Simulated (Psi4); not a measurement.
**A Psi4 job on SiH3S (SMILES [SiH2]S)**

Aim: the stability of the SCF solution of SiH3S.

The results are computed with Psi4 1.11.

### Step 1. Starting point

SiH3S has 5 atoms, charge 0, and is taken as a doublet. SMILES: `[SiH2]S`. The coordinates come from a PBE0-D4/def2-TZVP relaxation. This is one conformer, not always the lowest.

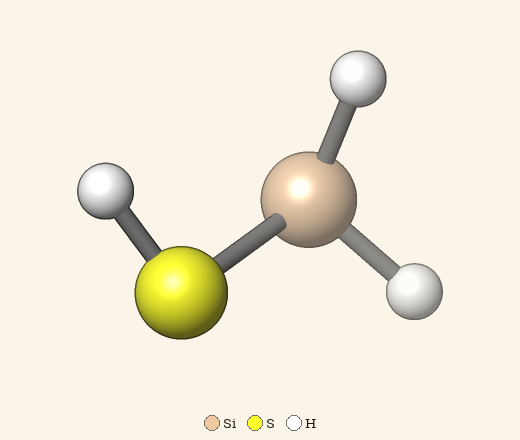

Viewed from a chosen angle; silicon light orange, sulfur yellow, hydrogen white.

### Step 2. The job

Contents of calc.py:

```python
import psi4

psi4.set_memory(1600000000)
psi4.set_num_threads(1)
psi4.core.set_output_file('output.dat', False)

mol = psi4.geometry("""
0 2
Si    -0.096300    -0.694000    -0.309300
S      0.273100     1.406000    -0.294500
H     -0.094500    -1.256800     1.073000
H     -1.440300    -0.843200    -0.929900
H      1.407800     1.314300     0.419300
symmetry c1
no_reorient
no_com
""")

options = {'basis': 'cc-pVTZ-DK', 'reference': 'uks', 'stability_analysis': 'follow', 'relativistic': 'dkh', 'dkh_order': 2}
psi4.set_options(options)

result = psi4.energy('lc-wpbe-d4', molecule=mol)
print('E =', round(result, 9))
```

Started as:

```
$ python calc.py
```

output.dat:

```text
Relativistic analytic gradients are not implemented yet, re-routing to finite differences.
```

The script printed:

```text
Traceback (most recent call last):
  File "calc.py", line 22, in <module>
    result = psi4.energy('lc-wpbe-d4', molecule=mol)
psi4.driver.p4util.exceptions.ValidationError: Stability analysis root following is only available for unrestricted Hartree--Fock, not present UKS
```

It took 0.75 s on 1 thread of Intel Xeon 6975P-C (Granite Rapids), shared host; peak memory 0.13 GiB.

### Step 3. What went wrong

The input was rejected.

The log says `psi4.driver.p4util.exceptions.ValidationError: Stability analysis root following is only available for unrestricted Hartree--Fock, not present UKS`. The program turns down these settings as typed.
